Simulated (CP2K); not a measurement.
# ZnH2O2 (SMILES [OH][Zn][OH]): a chain of runs, part 2 of 2

CP2K 2026.2. Earlier steps stand in the parts before.

**6. The doublet cation: a structure relaxation at PM6 (run 5)**

The input, run.inp:

```
&GLOBAL
  PROJECT run
  RUN_TYPE GEO_OPT
  PRINT_LEVEL LOW
&END GLOBAL

&FORCE_EVAL
  METHOD QS
  &DFT
    CHARGE 1
    MULTIPLICITY 2
    UKS T
    ! Quickstep
    &QS
      METHOD PM6
      EPS_DEFAULT 1.0E-10
      &SE
        &COULOMB
          CUTOFF [angstrom] 50
          RC_RANGE [angstrom] 0
        &END COULOMB
        &EXCHANGE
          CUTOFF [angstrom] 50
          RC_RANGE [angstrom] 0
        &END EXCHANGE
      &END SE
    &END QS
    &POISSON
      PERIODIC NONE
      POISSON_SOLVER ANALYTIC
    &END POISSON
    ! self-consistent field
    &SCF
      SCF_GUESS ATOMIC
      EPS_SCF 1.0E-07
      MAX_SCF 40
      &OT
        MINIMIZER CG
        PRECONDITIONER FULL_SINGLE_INVERSE
      &END OT
      &OUTER_SCF
        EPS_SCF 1.0E-07
        MAX_SCF 10
      &END OUTER_SCF
    &END SCF
    &PRINT
      &MOMENTS
        PERIODIC F
        REFERENCE COM
        MAX_MOMENT 1
      &END MOMENTS
      &MULLIKEN OFF
      &END MULLIKEN
      &HIRSHFELD OFF
      &END HIRSHFELD
    &END PRINT
  &END DFT
  &SUBSYS
    &CELL
      ABC 14.9 12.2 15.9
      PERIODIC NONE
    &END CELL
    &COORD
      O      6.607546     6.167388     6.416632
      Zn     7.568349     6.238367     7.668658
      O      8.527596     6.316200     8.921570
      H      6.097496     6.124674     5.728623
      H      9.039413     6.355922     9.608218
    &END COORD
    &TOPOLOGY
      &CENTER_COORDINATES
      &END CENTER_COORDINATES
    &END TOPOLOGY
  &END SUBSYS
&END FORCE_EVAL

&MOTION
  &GEO_OPT
    OPTIMIZER LBFGS
    MAX_ITER 100
    MAX_FORCE 4.5E-04
    RMS_FORCE 3.0E-04
  &END GEO_OPT
  &PRINT
    &TRAJECTORY
      &EACH
        GEO_OPT 1
      &END EACH
    &END TRAJECTORY
    &FORCES ON
      &EACH
        GEO_OPT 1
      &END EACH
    &END FORCES
    &RESTART OFF
    &END RESTART
    &RESTART_HISTORY OFF
    &END RESTART_HISTORY
  &END PRINT
&END MOTION
```

On the command line:

```console
OMP_NUM_THREADS=1 cp2k.psmp run.inp > run.out
```

The program printed:

```text
CP2K| version string:                                       CP2K version 2026.2
[...]
 GLOBAL| Method name                                                        CP2K
[...]
 GLOBAL| Run type                                                        GEO_OPT
[...]
                             - Atoms:                                          5
[...]
                             - Spherical basis functions:                     14
[...]
 Number of electrons:                                                          8
[...]
     1 OT CG       0.80E-01    0.0     0.23049859       -20.3145075460 -2.03E+01
[...]
  *** SCF run converged in    36 steps ***
[...]
 ENERGY| Total FORCE_EVAL ( QS ) energy [hartree]            -22.984012064657197
[...]
 OPT| Step number                                                              1
[...]
 OPT| Total energy [hartree]                                      -22.9903041042
[...]
 OPT| Step number                                                             30
[...]
 OPT| Total energy [hartree]                                      -23.0479114762
[...]
 OPT| Step number                                                             31
[...]
 OPT| Total energy [hartree]                                      -23.0479115752
[...]
 ***                    GEOMETRY OPTIMIZATION COMPLETED                      ***
[...]
    16 OT CG       0.63E+00    0.0     0.00000006       -23.0479115752 -9.59E-13
  *** SCF run converged in    16 steps ***
  Core-core repulsion energy [eV]:                            487.91224146061882
  Core Hamiltonian energy [eV]:                             -1020.07413098405084
  Two-electron integral energy [eV]:                         -190.00735888381186
  Electronic energy [eV]:                                   -1115.07781042595684
  Total energy [eV]:                                         -627.16556896533803
  Atomic reference energy [eV]:                               635.15846874172610
  Heat of formation [kcal/mol]:                               184.32066221266493
[...]
 SE_DIPOLE| Moment [Debye]          3.22085353       0.46117515       5.28674738
 SE_DIPOLE| Derivative [a.u.]       0.00000000       0.00000000       0.00000000
 ENERGY| Total FORCE_EVAL ( QS ) energy [hartree]            -23.047911575222187
[...]
```

It took 17 s on 1 thread of Intel Xeon 6975P-C (Granite Rapids), shared host; peak memory 0.19 GiB.

Step by step:

```tsv
step	energy from the first frame kept (eV)	largest force (eV/Å)
1	0.0000	2.6087
3	-0.4464	1.1782
5	-0.5365	0.4034
7	-0.6057	1.3400
9	-0.6538	2.1580
11	-0.7857	2.3413
13	-1.3896	1.0486
15	-1.4696	0.6399
17	-1.4979	0.3023
19	-1.5480	0.4274
21	-1.5601	0.1418
23	-1.5637	0.1603
25	-1.5670	0.0958
27	-1.5674	0.0280
29	-1.5675	0.0344
31	-1.5676	0.0019
32	-1.5676	0.0019
```

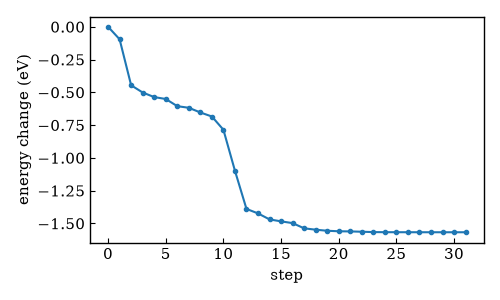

Energy along the run.

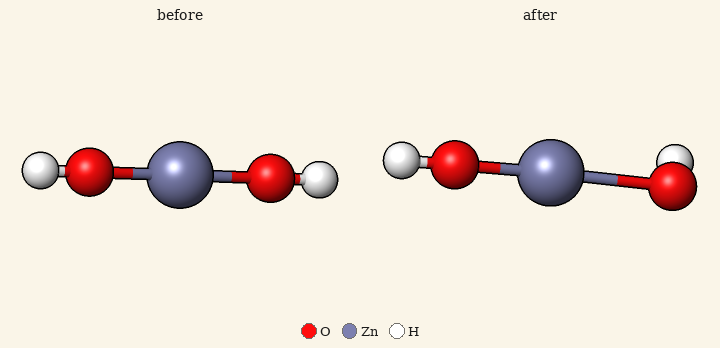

Before and after, at one scale.

After the run. Bond lengths: O1–Zn2 2.006 Å, Zn2–O3 1.608 Å, O1–H4 1.060 Å, O3–H5 0.891 Å. Angles: O1–Zn2–O3 175.9°, Zn2–O1–H4 103.5°, Zn2–O3–H5 179.9°.

**7. Energy and forces at PM6 (run 6)**

The input, qs.inp:

```
&GLOBAL
  PROJECT_NAME qs
  RUN_TYPE ENERGY_FORCE
  PRINT_LEVEL MEDIUM
&END GLOBAL

&FORCE_EVAL
  METHOD QUICKSTEP
  &DFT
    # Quickstep
    &QS
      METHOD PM6
      EPS_DEFAULT 1.0E-10
      &SE
        &COULOMB
          CUTOFF [angstrom] 50
          RC_RANGE [angstrom] 0
        &END COULOMB
        &EXCHANGE
          CUTOFF [angstrom] 50
          RC_RANGE [angstrom] 0
        &END EXCHANGE
      &END SE
    &END QS
    # no periodic images
    &POISSON
      PERIODIC NONE
      POISSON_SOLVER ANALYTIC
    &END POISSON
    &SCF
      SCF_GUESS ATOMIC
      EPS_SCF 1.0E-07
      MAX_SCF 100
      ADDED_MOS 2
      &DIAGONALIZATION
        ALGORITHM STANDARD
      &END DIAGONALIZATION
      &MIXING
        METHOD DIRECT_P_MIXING
        ALPHA 0.4
      &END MIXING
      &SMEAR ON
        METHOD FERMI_DIRAC
        ELECTRONIC_TEMPERATURE [K] 300
      &END SMEAR
    &END SCF
    # extra output
    &PRINT
      &MOMENTS
        PERIODIC F
        REFERENCE COM
        MAX_MOMENT 1
      &END MOMENTS
      &MO ON
        ENERGIES T
        OCCUPATION_NUMBERS T
        NDIGITS 6
        &EACH
          QS_SCF 0
        &END EACH
        ADD_LAST NUMERIC
      &END MO
      &HIRSHFELD OFF
      &END HIRSHFELD
    &END PRINT
  &END DFT
  # atoms, cell and kinds
  &SUBSYS
    # box in angstrom
    &CELL
      ABC 15.2 12.3 16
      PERIODIC NONE
    &END CELL
    &COORD
      O      5.890166     6.145559     6.733390
      Zn     7.378944     6.138876     8.077900
      O      8.494932     6.163641     9.235031
      H      6.372017     5.875155     5.828358
      H      9.112070     6.177829     9.876920
    &END COORD
    &TOPOLOGY
      &CENTER_COORDINATES
      &END CENTER_COORDINATES
    &END TOPOLOGY
  &END SUBSYS
  &PRINT
    &FORCES ON
    &END FORCES
  &END PRINT
&END FORCE_EVAL
```

On the command line:

```console
OMP_NUM_THREADS=1 cp2k.psmp qs.inp > qs.out
```

The program printed:

```text
CP2K| version string:                                       CP2K version 2026.2
[...]
 GLOBAL| Method name                                                        CP2K
[...]
 GLOBAL| Run type                                                   ENERGY_FORCE
[...]
                             - Atoms:                                          5
[...]
                             - Spherical basis functions:                     14
[...]
 Number of electrons:                                                         16
[...]
     1 P_Mix/Diag. 0.40E+00    0.0     0.63255735       -20.0655594787 -2.01E+01
[...]
    20 DIIS/Diag.  0.50E-07    0.0     0.00000006       -23.4284950091  1.78E-14
  *** SCF run converged in    20 steps ***
  Core-core repulsion energy [eV]:                            487.91221871594223
  Core Hamiltonian energy [eV]:                             -1078.82677247784204
  Two-electron integral energy [eV]:                          -93.21443422326182
  Electronic energy [eV]:                                   -1125.43398958947296
  Electronic entropic energy:                                  -0.00000000000000
  Fermi energy:                                                -0.09793629980537
  Total energy [eV]:                                         -637.52177087353073
  Atomic reference energy [eV]:                               635.15846874172610
  Heat of formation [kcal/mol]:                               -54.49904616965724
[...]
 SE_DIPOLE| Moment [Debye]         -1.87395643       0.43369041       0.43367886
 SE_DIPOLE| Derivative [a.u.]       0.00000000       0.00000000       0.00000000
 ENERGY| Total FORCE_EVAL ( QS ) energy [hartree]            -23.428495009081544
 FORCES| Atomic forces [hartree/bohr]
 FORCES|   Atom     x               y               z               |f|
 FORCES|      1  3.98344213E-02 -7.66886654E-03 -1.45082303E-03   4.05918406E-02
 FORCES|      2 -2.94947290E-02 -4.78746928E-04 -2.96802996E-02   4.18460084E-02
 FORCES|      3  8.57463287E-03  2.35799899E-04  9.10331110E-03   1.25080056E-02
 FORCES|      4 -1.23799938E-02  7.99388151E-03  2.84804620E-02   3.20671655E-02
 FORCES|      5 -6.53433146E-03 -8.20679446E-05 -6.45265046E-03   9.18373131E-03
 FORCES| Sum     2.08166817E-16 -1.04083409E-17 -6.93889390E-17
 FORCES| Total atomic force                                       2.19673809E-16
[...]
```

It took 0.84 s on 1 thread of Intel Xeon 6975P-C (Granite Rapids), shared host; peak memory 0.19 GiB.

**8. Summary of results**

What follows sums up all 2 parts.

```
                                                        quantity                      value
                             run 1, PM6: total energy at the end               -23.45240 Eh
                                       run 1, PM6: dipole moment                     0.02 D
                                   run 1, PM6: heat of formation             -69.5 kcal/mol
                             doublet cation, run 3: total energy               -22.98401 Eh
doublet cation, run 3: heat of formation at this unrelaxed shape             224.4 kcal/mol
                 doublet cation, run 3: largest force on an atom                 4.478 eV/Å
                  doublet cation, run 5: total energy at the end               -23.04791 Eh
                        doublet cation, run 5: heat of formation             184.3 kcal/mol
                                        run 6, PM6: total energy               -23.42850 Eh
                                       run 6, PM6: dipole moment                     1.97 D
                                         run 6, PM6: HOMO energy                  -11.02 eV
                                         run 6, PM6: LUMO energy                   -1.77 eV
                                       run 6, PM6: HOMO–LUMO gap                    9.25 eV
           run 6, PM6: heat of formation at this unrelaxed shape             -54.5 kcal/mol
                            run 6, PM6: largest force on an atom                 2.152 eV/Å
                                           doublet cation, run 2  no result (not converged)
                                           doublet cation, run 4  no result (not converged)
```

**Reading.** The optimisation (run 1, PM6) took 20 steps. The largest force (run 6, PM6) is 2.15 eV/Å: the shape isn't a stationary point for this species at this level. The optimisation (doublet cation, run 5) took 31 steps. 2 of the 6 runs did not end normally.
